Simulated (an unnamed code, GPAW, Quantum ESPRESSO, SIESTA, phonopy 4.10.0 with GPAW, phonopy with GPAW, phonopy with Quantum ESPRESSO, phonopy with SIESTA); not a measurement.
# RbVS3 (Pm-3m): frozen phonons in the unit cell, part 2 of 3

Wanted: relaxed cell and Γ modes of RbVS3 (Pm-3m), from more than one program.

Quantum ESPRESSO 7.5; DFT LDA, plane waves, GBRV ultrasoft pseudopotentials (first level; the others are named where they enter).

So far, highest optical zone-centre mode (no LO-TO term) (cm⁻¹): step 5 (force constants by phonopy, Quantum ESPRESSO LDA (own cell)) 323.

The structure was built from a prototype and need not be the compound's stable phase.

**7. Displaced cells, GPAW LDA (own cell)**

Level of this step: DFT LDA, scalar-relativistic, plane waves, GPAW PAW setups (GPAW).

Input file forces.py:

```python
import os
import numpy as np
from ase.io import read, write
from gpaw import GPAW, PW, FermiDirac
from glob import glob
from ase.parallel import parprint, world

def calculator(label):
    return GPAW(mode=PW(500), xc='LDA', kpts={'size': (8, 8, 8), 'gamma': True}, occupations=FermiDirac(0.1),
                convergence={'forces': 1e-4, 'density': 1e-7}, maxiter=200, txt=label + '.txt')

forces = []
for name in sorted(glob('POSCAR-*')):
    atoms = read(name, format='vasp')
    atoms.calc = calculator(name.replace('POSCAR', 'disp'))
    forces.append(atoms.get_forces())
    parprint(name, 'energy', round(atoms.get_potential_energy(), 6), 'eV  largest force', round(float(abs(forces[-1]).max()), 5), 'eV/A', flush=True)
if world.rank == 0:
    np.save('forces.npy', np.array(forces))
```

Input file POSCAR:

```
Rb V  S 
 1.0000000000000000
     4.6003495999999977    0.0000000000000000    0.0000000000000000
     0.0000000000000000    4.6003495999999977    0.0000000000000000
     0.0000000000000000    0.0000000000000000    4.6003495999999977
 Rb  V   S  
   1   1   3
Direct
  0.0000000000000000  0.0000000000000000  0.0000000000000000
  0.5000000000000000  0.5000000000000000  0.5000000000000000
  0.5000000000000000  0.5000000000000000  0.0000000000000000
  0.5000000000000000  0.0000000000000000  0.5000000000000000
  0.0000000000000000  0.5000000000000000  0.5000000000000000
```

Input file displace.py:

```python
import phonopy
from phonopy.interface.calculator import read_crystal_structure, write_supercells_with_displacements

cell, info = read_crystal_structure('POSCAR', interface_mode='vasp')
ph = phonopy.Phonopy(cell, supercell_matrix=[1, 1, 1], primitive_matrix='P')
ph.generate_displacements(distance=0.02)
write_supercells_with_displacements('vasp', ph.supercell, ph.supercells_with_displacements)
ph.save('phonopy_disp.yaml')
print(len(ph.supercells_with_displacements), 'displaced supercells of', len(ph.supercell), 'atoms')
```

The run is started by

```bash
python displace.py
mpirun -n 2 gpaw python forces.py
```

The program printed:

```text
POSCAR-001 energy -28.678777 eV  largest force 0.06259 eV/A
POSCAR-002 energy -28.679325 eV  largest force 0.04484 eV/A
POSCAR-003 energy -28.678197 eV  largest force 0.12574 eV/A
```

Numbers from this step:

```yaml
net_force_left_over_by_displaced_cell: 0, 2.00e-5, 1.00e-5 eV/Å
```

The largest force components lie between 0.045 and 0.13 eV/Å.

**8. Force constants by phonopy, GPAW LDA (own cell)**

Input file phonons.py:

```python
import numpy as np
import phonopy

ph = phonopy.load('phonopy_disp.yaml', produce_fc=False, is_nac=False)
f = np.load('forces.npy')
ph.forces = f - f.mean(axis=1, keepdims=True)
ph.produce_force_constants()
ph.symmetrize_force_constants()
ph.run_qpoints([[0, 0, 0]])
print('THz', np.round(ph.qpoints.frequencies[0], 3))
ph.set_irreps([0, 0, 0], degeneracy_tolerance=0.05)
ph.show_irreps()
```

The run is started by

```bash
python phonons.py
```

The program printed:

```text
THz [-1.772 -1.772 -1.772 -0.    -0.     0.     3.956  3.956  3.956  4.547
  4.547  4.547  9.537  9.537  9.537]

-------------------------------
  Irreducible representations
-------------------------------
q-point: [0. 0. 0.]
Point group: m-3m
Point group at q-point: m-3m

Original rotation matrices:

     1         2         3         4         5         6
 --------  --------  --------  --------  --------  --------
  1  0  0  -1  0  0   0 -1  0   0  1  0  -1  0  0   1  0  0
  0  1  0   0 -1  0   1  0  0  -1  0  0   0 -1  0   0  1  0
  0  0  1   0  0 -1   0  0  1   0  0 -1   0  0  1   0  0 -1

     7         8         9        10        11        12
 --------  --------  --------  --------  --------  --------
  0  1  0   0 -1  0   1  0  0  -1  0  0   0 -1  0   0  1  0
 -1  0  0   1  0  0   0 -1  0   0  1  0  -1  0  0   1  0  0
  0  0  1   0  0 -1   0  0 -1   0  0  1   0  0 -1   0  0  1

    13        14        15        16        17        18
 --------  --------  --------  --------  --------  --------
 -1  0  0   1  0  0   0  1  0   0 -1  0   0  0  1   0  0 -1
  0  1  0   0 -1  0   1  0  0  -1  0  0   1  0  0  -1  0  0
  0  0 -1   0  0  1   0  0 -1   0  0  1   0  1  0   0 -1  0

    19        20        21        22        23        24
 --------  --------  --------  --------  --------  --------
  0  0  1   0  0 -1   0  0  1   0  0 -1   0  0  1   0  0 -1
  0 -1  0   0  1  0  -1  0  0   1  0  0   0  1  0   0 -1  0
  1  0  0  -1  0  0   0 -1  0   0  1  0  -1  0  0   1  0  0

    25        26        27        28        29        30
 --------  --------  --------  --------  --------  --------
  0  0 -1   0  0  1   0  0 -1   0  0  1   0  0 -1   0  0  1
  1  0  0  -1  0  0   0 -1  0   0  1  0  -1  0  0   1  0  0
  0 -1  0   0  1  0  -1  0  0   1  0  0   0  1  0   0 -1  0

    31        32        33        34        35        36
 --------  --------  --------  --------  --------  --------
  0  0 -1   0  0  1   0  1  0   0 -1  0   1  0  0  -1  0  0
[...]
37        38        39        40        41        42
 --------  --------  --------  --------  --------  --------
[...]
43        44        45        46        47        48
 --------  --------  --------  --------  --------  --------
[...]
Transformation matrix:

 1.000  0.000  0.000
 0.000  1.000  0.000
 0.000  0.000  1.000

Rotation matrices after transformation matrix:

     E         i        C4        S4       C4^2       sgh
 --------  --------  --------  --------  --------  --------
[...]
C4        S4       C4^2       sgh       C2        sgd
 --------  --------  --------  --------  --------  --------
[...]
C4^2       sgh       C2        sgd       C3        S6
 --------  --------  --------  --------  --------  --------
[...]
C2        sgd       C3        S6        C4        S4
 --------  --------  --------  --------  --------  --------
[...]
C3        S6        C2        sgd       C3        S6
 --------  --------  --------  --------  --------  --------
[...]
C4        S4        C3        S6        C4        S4
 --------  --------  --------  --------  --------  --------
[...]
0  1  0   0 -1  0   0  0  1   0  0 -1   0  0  1   0  0 -1
  1  0  0  -1  0  0   1  0  0  -1  0  0   0 -1  0   0  1  0

    C3        S6        C2        sgd       C3        S6
 --------  --------  --------  --------  --------  --------
  0 -1  0   0  1  0  -1  0  0   1  0  0   0 -1  0   0  1  0
  0  0  1   0  0 -1   0  0  1   0  0 -1   0  0 -1   0  0  1
 -1  0  0   1  0  0   0  1  0   0 -1  0   1  0  0  -1  0  0

    C2        sgd       C3        S6        C4        S4
 --------  --------  --------  --------  --------  --------
 -1  0  0   1  0  0   0  1  0   0 -1  0   1  0  0  -1  0  0
  0  0 -1   0  0  1   0  0 -1   0  0  1   0  0 -1   0  0  1
  0 -1  0   0  1  0  -1  0  0   1  0  0   0  1  0   0 -1  0

Character table:

  1 (  -1.772): T1u
    ( 3,   0.0) ( 3, 180.0) ( 1,   0.0) ( 1, 180.0) ( 1, 180.0) ( 1,   0.0)
    ( 1,   0.0) ( 1, 180.0) ( 1, 180.0) ( 1,   0.0) ( 1, 180.0) ( 1,   0.0)
    ( 1, 180.0) ( 1,   0.0) ( 1, 180.0) ( 1,   0.0) ( 0,   0.0) ( 0,   0.0)
    ( 1, 180.0) ( 1,   0.0) ( 0,   0.0) ( 0,   0.0) ( 1,   0.0) ( 1, 180.0)
    ( 0,   0.0) ( 0,   0.0) ( 1, 180.0) ( 1,   0.0) ( 0,   0.0) ( 0,   0.0)
    ( 1,   0.0) ( 1, 180.0) ( 0,   0.0) ( 0,   0.0) ( 1,   0.0) ( 1, 180.0)
    ( 0,   0.0) ( 0,   0.0) ( 1, 180.0) ( 1,   0.0) ( 0,   0.0) ( 0,   0.0)
    ( 1, 180.0) ( 1,   0.0) ( 0,   0.0) ( 0,   0.0) ( 1,   0.0) ( 1, 180.0)

  4 (  -0.000): T1u
    ( 3,   0.0) ( 3, 180.0) ( 1,   0.0) ( 1, 180.0) ( 1, 180.0) ( 1,   0.0)
    ( 1,   0.0) ( 1, 180.0) ( 1, 180.0) ( 1,   0.0) ( 1, 180.0) ( 1,   0.0)
    ( 1, 180.0) ( 1,   0.0) ( 1, 180.0) ( 1,   0.0) ( 0,   0.0) ( 0,   0.0)
    ( 1, 180.0) ( 1,   0.0) ( 0,   0.0) ( 0,   0.0) ( 1,   0.0) ( 1, 180.0)
    ( 0,   0.0) ( 0,   0.0) ( 1, 180.0) ( 1,   0.0) ( 0,   0.0) ( 0,   0.0)
    ( 1,   0.0) ( 1, 180.0) ( 0,   0.0) ( 0,   0.0) ( 1,   0.0) ( 1, 180.0)
    ( 0,   0.0) ( 0,   0.0) ( 1, 180.0) ( 1,   0.0) ( 0,   0.0) ( 0,   0.0)
    ( 1, 180.0) ( 1,   0.0) ( 0,   0.0) ( 0,   0.0) ( 1,   0.0) ( 1, 180.0)

  7 (   3.956): T1u
[...]
10 (   4.547): T2u
[...]
13 (   9.537): T1u
    ( 3,   0.0) ( 3, 180.0) ( 1,   0.0) ( 1, 180.0) ( 1, 180.0) ( 1,   0.0)
    ( 1,   0.0) ( 1, 180.0) ( 1, 180.0) ( 1,   0.0) ( 1, 180.0) ( 1,   0.0)
    ( 1, 180.0) ( 1,   0.0) ( 1, 180.0) ( 1,   0.0) ( 0,   0.0) ( 0,   0.0)
    ( 1, 180.0) ( 1,   0.0) ( 0,   0.0) ( 0,   0.0) ( 1,   0.0) ( 1, 180.0)
    ( 0,   0.0) ( 0,   0.0) ( 1, 180.0) ( 1,   0.0) ( 0,   0.0) ( 0,   0.0)
    ( 1,   0.0) ( 1, 180.0) ( 0,   0.0) ( 0,   0.0) ( 1,   0.0) ( 1, 180.0)
    ( 0,   0.0) ( 0,   0.0) ( 1, 180.0) ( 1,   0.0) ( 0,   0.0) ( 0,   0.0)
    ( 1, 180.0) ( 1,   0.0) ( 0,   0.0) ( 0,   0.0) ( 1,   0.0) ( 1, 180.0)
```

Worked out from the results:

- highest optical zone-centre mode (no LO-TO term): 318.1 cm⁻¹
- lowest optical zone-centre mode: -59.11 cm⁻¹

No LO-TO term; unit eigenvectors of the mass-weighted matrix. The modes at Γ (shares of kinetic energy by element, %) (negative means imaginary):

```
mode  frequency (cm⁻¹)  symmetry  Rb %  V %  S %
   1             -59.1       T1u     6   74   20
   2             -59.1       T1u     6   74   20
   3             -59.1       T1u     6   74   20
   4               0.0       T1u    37   22   41
   5               0.0       T1u    37   22   41
   6               0.0       T1u    37   22   41
   7             131.9       T1u    57    1   42
   8             131.9       T1u    57    1   42
   9             131.9       T1u    57    1   42
  10             151.7       T2u     0    0  100
  11             151.7       T2u     0    0  100
  12             151.7       T2u     0    0  100
  13             318.1       T1u     0    3   96
  14             318.1       T1u     0    3   96
  15             318.1       T1u     0    3   96
```

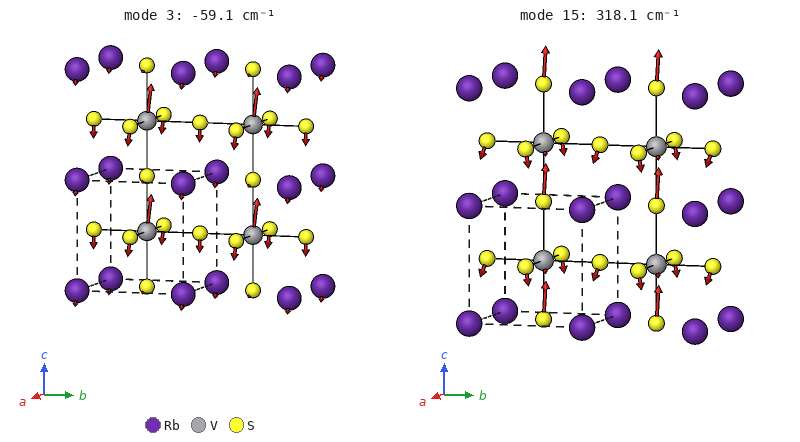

Displacement patterns of modes 3 and 15 at Γ; arrows are exaggerated. 1×2×2 cells are drawn. Some periodic images of atoms are drawn too.

The highest optical mode goes from 323 cm⁻¹ in the first level to 318 cm⁻¹, in a cell 0.3 % larger, which alone would push it that way.

**9. Side by side: Quantum ESPRESSO LDA GBRV ultrasoft 40 (own cell) and GPAW LDA 500 (own cell)**

Both runs label their modes, so like is set beside like.

Worked out from the results:

- root-mean-square difference: 9.05 cm⁻¹
- largest difference: 17.41 cm⁻¹

Optical modes, paired by symmetry label. Frequencies side by side, by row:

```
q (reciprocal lattice)  mode  Quantum ESPRESSO LDA GBRV ultrasoft 40 (own cell) (cm⁻¹)  GPAW LDA 500 (own cell) (cm⁻¹)
                 0 0 0     1                                                     -41.7                          -59.11
                 0 0 0     2                                                     -41.7                          -59.11
                 0 0 0     3                                                     -41.7                          -59.11
                 0 0 0     7                                                     132.5                           131.9
                 0 0 0     8                                                     132.5                           131.9
                 0 0 0     9                                                     132.5                           131.9
                 0 0 0    10                                                     151.4                           151.7
                 0 0 0    11                                                     151.4                           151.7
                 0 0 0    12                                                     151.4                           151.7
                 0 0 0    13                                                       323                           318.1
                 0 0 0    14                                                       323                           318.1
                 0 0 0    15                                                       323                           318.1
```

The largest difference on the solved modes is 17.4 cm⁻¹, 5.4 % of the first level's highest frequency, on a mode that goes from 42i to 59i cm⁻¹.

**10. The level's own cell, SIESTA LDA DZP**

A level has its own equilibrium cell, which is sought here; levels that aren't relaxed below take the first one's cell. Strictly confined atomic orbitals (DZP) keep the basis small; forces then carry an error of the basis and a ripple from the real-space grid.

This step: DFT LDA, numerical atomic orbitals (DZP), PseudoDojo norm-conserving pseudopotentials converted to PSML (SIESTA 5.4.2).

Input file relax.py:

```python
import os
import numpy as np
from ase.io import read, write
from ase.units import Rydberg
from ase.calculators.siesta import Siesta
from ase.calculators.siesta.parameters import Species
from ase.constraints import FixSymmetry
from ase.optimize import BFGS
from ase.filters import FrechetCellFilter

def calculator(label):
    return Siesta(label='siesta', directory=label, command='mpirun -n 2 siesta < PREFIX.fdf > PREFIX.out', xc='PW92', basis_set='DZP',
                  energy_shift=0.005 * Rydberg, mesh_cutoff=800 * Rydberg, spin='non-polarized', pseudo_path=os.path.abspath('pseudo'), symlink_pseudos=True,
                  species=[Species(symbol=e, basis_set='DZP', pseudopotential=e + '.psml') for e in ['Rb', 'V', 'S']],
                  fdf_arguments={'kgrid.MonkhorstPack': ['8 0 0 0.0', '0 8 0 0.0', '0 0 8 0.0'], 'SCF.DM.Tolerance': 1e-6, 'MaxSCFIterations': 200, 'SCF.MustConverge': True,
                                 'ElectronicTemperature': '0.1 eV', 'SCF.Mixer.Weight': 0.2, 'SCF.Mixer.History': 8, 'Diag.ParallelOverK': True,
                                 'Grid.CellSampling': ['0.5 0.5 0.0', '0.5 0.0 0.5', '0.0 0.5 0.5']})

atoms = read('POSCAR')
atoms.set_constraint(FixSymmetry(atoms, symprec=1e-3))
atoms.calc = calculator('relax')
opt = BFGS(FrechetCellFilter(atoms), trajectory='relax.traj')
if not opt.run(fmax=0.002, steps=80):
    raise RuntimeError('relaxation not converged')
print('cell', atoms.cell.cellpar().round(4), 'volume per atom', round(atoms.get_volume() / len(atoms), 4))
```

Input file POSCAR:

```
Rb V  S 
 1.0000000000000000
     4.5960508999999998    0.0000000000000000    0.0000000000000000
     0.0000000000000000    4.5960508999999998    0.0000000000000000
     0.0000000000000000    0.0000000000000000    4.5960508999999998
 Rb  V   S  
   1   1   3
Direct
  0.0000000000000000  0.0000000000000000  0.0000000000000000
  0.4999999999999999  0.4999999999999999  0.4999999999999999
  0.4999999999999999  0.4999999999999999  0.0000000000000000
  0.4999999999999999  0.0000000000000000  0.4999999999999999
  0.0000000000000000  0.4999999999999999  0.4999999999999999
```

The run is started by

```bash
python relax.py
```

The program printed:

```text
[clock times left out]
Step          Energy          fmax
BFGS:    0    -3649.995675        0.158918
BFGS:    1    -3649.996702        0.143450
BFGS:    2    -3650.001313        0.004335
BFGS:    3    -3650.001317        0.000128
cell [ 4.6181  4.6181  4.6181 90.     90.     90.    ] volume per atom 19.6985
```

Step by step:

```
step  energy less that of the first step (eV)  volume (Å³)
   1                                   0.0000        97.09
   2                                  -0.0010        97.22
   3                                  -0.0056        98.45
   4                                  -0.0056        98.49
```

```
conventional cell, symmetrised  before  after  change
                         a (Å)   4.596  4.618  +0.5 %
                         b (Å)   4.596  4.618  +0.5 %
                         c (Å)   4.596  4.618  +0.5 %
              volume (Å³/atom)   19.42  19.70  +1.4 %
```

Final coordinates:

```cif
data_structure
_symmetry_space_group_name_H-M 'P 1'
_symmetry_Int_Tables_number 1
_cell_length_a 4.6181
_cell_length_b 4.6181
_cell_length_c 4.6181
_cell_angle_alpha 90.000
_cell_angle_beta 90.000
_cell_angle_gamma 90.000
_cell_volume 98.49
loop_
_atom_site_label
_atom_site_type_symbol
_atom_site_fract_x
_atom_site_fract_y
_atom_site_fract_z
_atom_site_occupancy
Rb1 Rb 0.00000 0.00000 0.00000 1
V2 V 0.50000 0.50000 0.50000 1
S3 S 0.50000 0.50000 0.00000 1
S4 S 0.50000 0.00000 0.50000 1
S5 S 0.00000 0.50000 0.50000 1
```

Numbers from this step:

- volume per atom: 19.70 Å³

Its volume is 1.4 % above that of the first level.

**11. Forces on displaced atoms, SIESTA LDA DZP (own cell)**

Input file forces.py:

```python
import os
import numpy as np
from ase.io import read, write
from ase.units import Rydberg
from ase.calculators.siesta import Siesta
from ase.calculators.siesta.parameters import Species
from glob import glob

def calculator(label):
    return Siesta(label='siesta', directory=label, command='mpirun -n 2 siesta < PREFIX.fdf > PREFIX.out', xc='PW92', basis_set='DZP',
                  energy_shift=0.005 * Rydberg, mesh_cutoff=800 * Rydberg, spin='non-polarized', pseudo_path=os.path.abspath('pseudo'), symlink_pseudos=True,
                  species=[Species(symbol=e, basis_set='DZP', pseudopotential=e + '.psml') for e in ['Rb', 'V', 'S']],
                  fdf_arguments={'kgrid.MonkhorstPack': ['8 0 0 0.0', '0 8 0 0.0', '0 0 8 0.0'], 'SCF.DM.Tolerance': 1e-6, 'MaxSCFIterations': 200, 'SCF.MustConverge': True,
                                 'ElectronicTemperature': '0.1 eV', 'SCF.Mixer.Weight': 0.2, 'SCF.Mixer.History': 8, 'Diag.ParallelOverK': True,
                                 'Grid.CellSampling': ['0.5 0.5 0.0', '0.5 0.0 0.5', '0.0 0.5 0.5']})

forces = []
for name in sorted(glob('POSCAR-*')):
    atoms = read(name, format='vasp')
    atoms.calc = calculator(name.replace('POSCAR', 'disp'))
    forces.append(atoms.get_forces())
    print(name, 'energy', round(atoms.get_potential_energy(), 6), 'eV  largest force', round(float(abs(forces[-1]).max()), 5), 'eV/A', flush=True)
np.save('forces.npy', np.array(forces))
```

Input file POSCAR:

```
Rb V  S 
 1.0000000000000000
     4.6181467999999972    0.0000000000000000    0.0000000000000000
     0.0000000000000000    4.6181467999999972    0.0000000000000000
     0.0000000000000000    0.0000000000000000    4.6181467999999972
 Rb  V   S  
   1   1   3
Direct
  0.0000000000000000  0.0000000000000000  0.0000000000000000
  0.4999999999999999  0.4999999999999999  0.4999999999999999
  0.4999999999999999  0.4999999999999999  0.0000000000000000
  0.4999999999999999  0.0000000000000000  0.4999999999999999
  0.0000000000000000  0.4999999999999999  0.4999999999999999
```

displace.py is that of step 7.

The run is started by

```bash
python displace.py
python forces.py
```

The program printed:

```text
POSCAR-001 energy -3649.89625 eV  largest force 0.07265 eV/A
POSCAR-002 energy -3649.896941 eV  largest force 0.04845 eV/A
POSCAR-003 energy -3649.89567 eV  largest force 0.13367 eV/A
```

Worked out from the results:

- net force left over, by displaced cell: 2.00e-5, 6.00e-4, 3.00e-5 eV/Å

The largest force components lie between 0.048 and 0.13 eV/Å.

(Continued in part 3 of 3.)

[Host names and launcher messages were left out of these logs when they were recorded.]

[Logs are printed without paths, hosts, clocks, repeated set-up lines and the standing remarks that a program may print on its own settings, such as how far it seeks lower states.]

[Hosts, paths, dates, database ids (printed as entryN), source tags and the programs' standing remarks are cut or masked in the printed files.]
